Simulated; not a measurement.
**CH$_{7}$F$_{3}$OSi$_{3}$: density, localisation and related maps**

Input file:

```
crystal:
  periodic: [false, false, false]
  atoms:
    - symbol: C
      position_ang: [-2.221802, -0.139004, -0.225387]
    - symbol: F
      position_ang: [-3.224429, -1.060374, -0.214360]
    - symbol: F
      position_ang: [-1.405088, -0.456517, -1.270619]
    - symbol: F
      position_ang: [-2.782230, 1.069072, -0.508182]
    - symbol: O
      position_ang: [-0.526219, -1.552891, 1.765038]
    - symbol: Si
      position_ang: [-1.250657, -0.065654, 1.461258]
    - symbol: Si
      position_ang: [0.478102, 1.493570, 1.193365]
    - symbol: Si
      position_ang: [1.655896, 0.988764, -0.781552]
    - symbol: H
      position_ang: [-1.137790, -2.291987, 1.933710]
    - symbol: H
      position_ang: [-2.301454, 0.281988, 2.484377]
    - symbol: H
      position_ang: [1.378326, 1.427663, 2.399293]
    - symbol: H
      position_ang: [-0.128077, 2.870581, 1.114770]
    - symbol: H
      position_ang: [2.945571, 1.764497, -0.823975]
    - symbol: H
      position_ang: [1.964897, -0.481740, -0.816912]
    - symbol: H
      position_ang: [0.819653, 1.360055, -1.973080]
basis:
  gaussian:
    orbitals: def2-SVPD
hamiltonian:
  xc: {name: PBE0}
output: {forces: true, orbitals: {seedname: orbitals}}
```

Run with:

```sh
dft run input.yaml --threads 2 --pin off --max-ram 5220MiB --events-out events.jsonl --progress --plain --runs-dir runs
```

Geometry: PBE-D3(BJ)/def2-SVP.

Theory: isolated molecule in a Gaussian basis; Kohn-Sham density functional theory, functional PBE0.

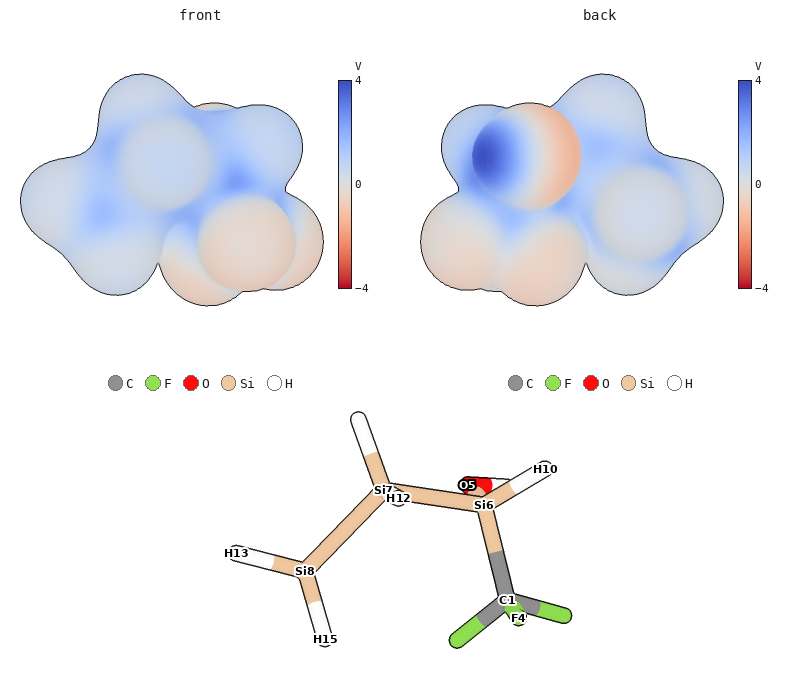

Figure 1. The molecular electrostatic potential painted on the density surface at 0.004 e/bohr³, seen from the front and from behind; red is negative and blue positive. The bare structure is drawn below in the same view.

> Where is the surface potential most negative and most positive?

The most negative region (about −1.1 V, or −25 kcal/mol for a unit charge) lies over O5, the most positive (about +3.7 V, or +85 kcal/mol for a unit charge) over H9. O5 is a likely acceptor of a hydrogen bond.

> What dipole moment does the calculation give?

Its dipole moment is 1.85 D.

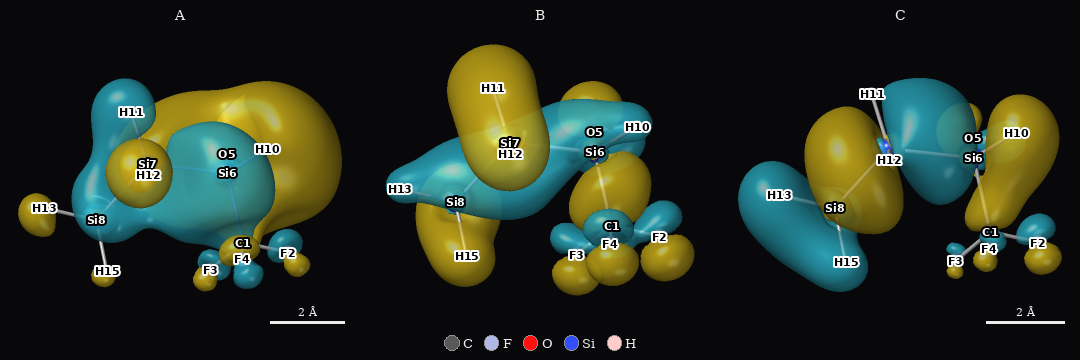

Figure 2. Three frontier orbitals at ±0.05 Å⁻³ᐟ² (yellow and cyan are the two phases), in no order.

> Which picture is the HOMO−1, the HOMO and the LUMO?

B is the HOMO−1 (−8.87 eV). Its weight (Hirshfeld) is mainly on Si7 (about 25 %), Si6 (about 15 %), Si8 (about 10 %), C1 (about 10 %), H11 (about 5 %) and O5 (about 5 %). C is the HOMO (−8.29 eV). It lies mainly on Si7 (about 35 %), Si8 (about 25 %) and Si6 (about 20 %). A is the LUMO (−0.86 eV). Its weight (Hirshfeld) is mainly on Si6 (about 35 %), Si7 (about 15 %), H9 (about 15 %) and O5 (about 10 %).

> What is the HOMO–LUMO gap?

7.43 eV between the orbital energies.

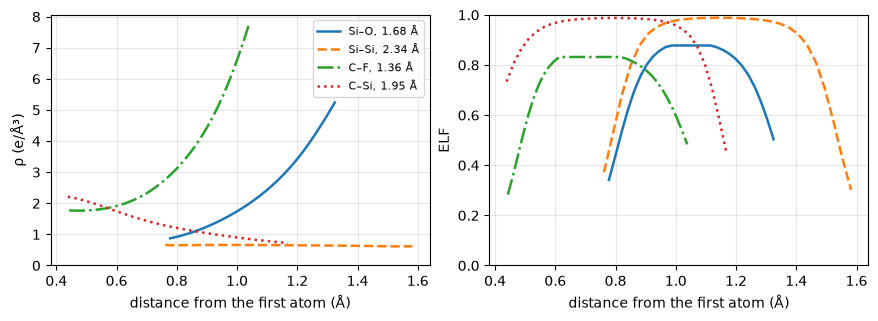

Figure 3. Total electron density and ELF along straight lines between neighbouring atoms. The curves leave out the atomic cores.

> Compare the contacts.

Si–O (1.68 Å): ρ at the midpoint is about 1 e/Å³; the ELF peaks at about 0.90 between the atoms; a polar covalent bond.
Si–Si (2.34 Å): ρ at the midpoint is about 0.65 e/Å³; the ELF peaks at about 1 between the atoms (a covalent bond).
C–F (1.36 Å): ρ is about 2.2 e/Å³ halfway, with its minimum of 1.8 e/Å³ about 0.5 Å from C; the ELF peaks at about 0.85 between the atoms (a polar covalent bond).
C–Si (1.95 Å): ρ at the midpoint is about 0.94 e/Å³; the ELF peaks at about 1 between the atoms: a covalent bond.

The run behind this (15 atoms in its input) took 22 s of wall time on 2 threads of Arm Neoverse V1. The host was shared with other jobs. The program was a development build.
